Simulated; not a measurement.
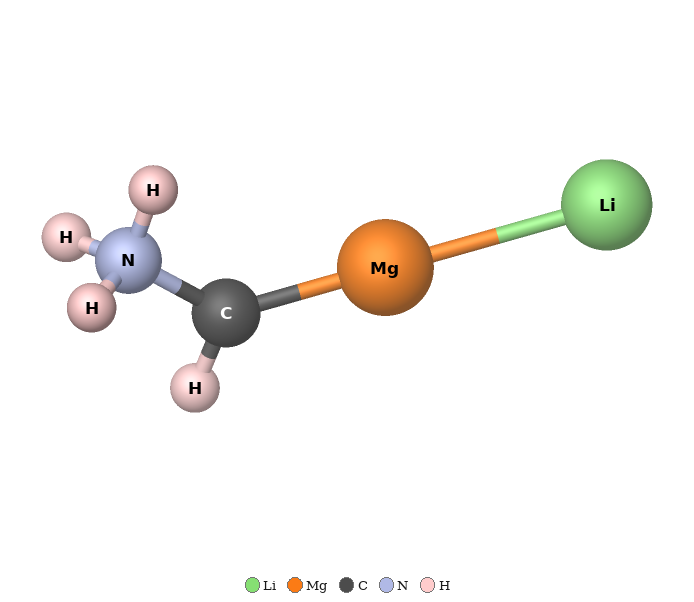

The computed structure is the end point of a PBE0-D4/def2-TZVP optimisation. No frequency run is at hand to confirm it as a minimum. Method: RKS PBE0-D4/def2-TZVPP.

**Estimate the HOMO energy (Kohn–Sham orbital).**

−3.23 eV.

**Give the dispersion correction at this level.**

−9.0 kJ/mol.

**Estimate the LUMO energy (Kohn–Sham orbital).**

−0.93 eV.

The PBE0-D4/def2-TZVPP run behind this (8 atoms in its input) took 4.1 s (wall time) on 2 threads of Arm Neoverse N1. The host was shared, so the time is rough. The program was a development build.
